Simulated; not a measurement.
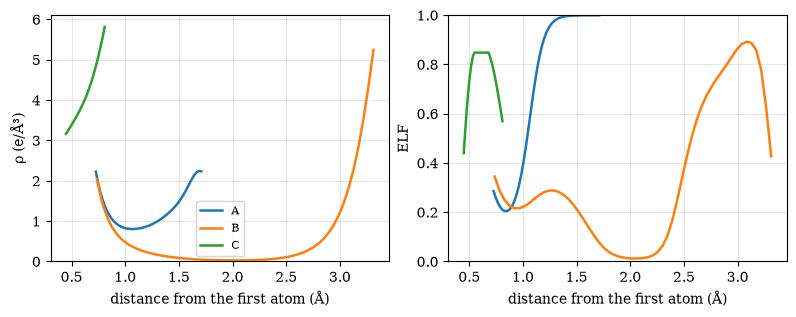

Figure 1: CO$_{2}$···H$_{3}$Sb (SMILES O=C=O.[SbH3]). Electron density and ELF along straight lines between neighbouring atoms. The curves leave out the atomic cores.

Geometry: PBE0-D4/def2-TZVP; core potentials replace the inner electrons of Sb.

These are results of RKS PBE0-D4/def2-TZVPPD, not measurements.

```yaml
atoms:
  - { symbol: O, position_ang: [-1.0935, -0.0577, -1.9058] }
  - { symbol: C, position_ang: [0.0461, -0.0524, -2.1096] }
  - { symbol: O, position_ang: [1.1833, -0.0472, -2.3159] }
  - { symbol: Sb, position_ang: [-0.7370, 0.0369, 1.7561] }
  - { symbol: H, position_ang: [0.5388, 0.0782, 2.8917] }
  - { symbol: H, position_ang: [0.0192, 1.2427, 0.8108] }
  - { symbol: H, position_ang: [0.0431, -1.2005, 0.8728] }
```

**Which curve belongs to which contact (C–O, Sb–H and Sb–O)? The first atom named is at distance zero.**

Curve A: Sb–H (1.71 Å): the density is about 1.1 e/Å³ at the midpoint; the ELF climbs to about 1 towards the hydrogen. Curve B: Sb4···O1 (3.68 Å): the density falls to about 0.03 e/Å³ on the way; the ELF dips to about 0 between them: a non-bonded, intermolecular contact. Curve C: C–O (1.16 Å): ρ at the midpoint is about 3.8 e/Å³; the ELF peaks at about 0.85 between the atoms; a multiple bond.

The PBE0-D4/def2-TZVPPD run behind this (7 atoms in its input) took 0.95 s of wall time on 4 threads of AMD EPYC 9R45. Command: `dft run in.yaml --threads 4 --pin off --events-out ev --progress --plain --max-ram 9574MiB`. The host was shared, and the program was a development build.
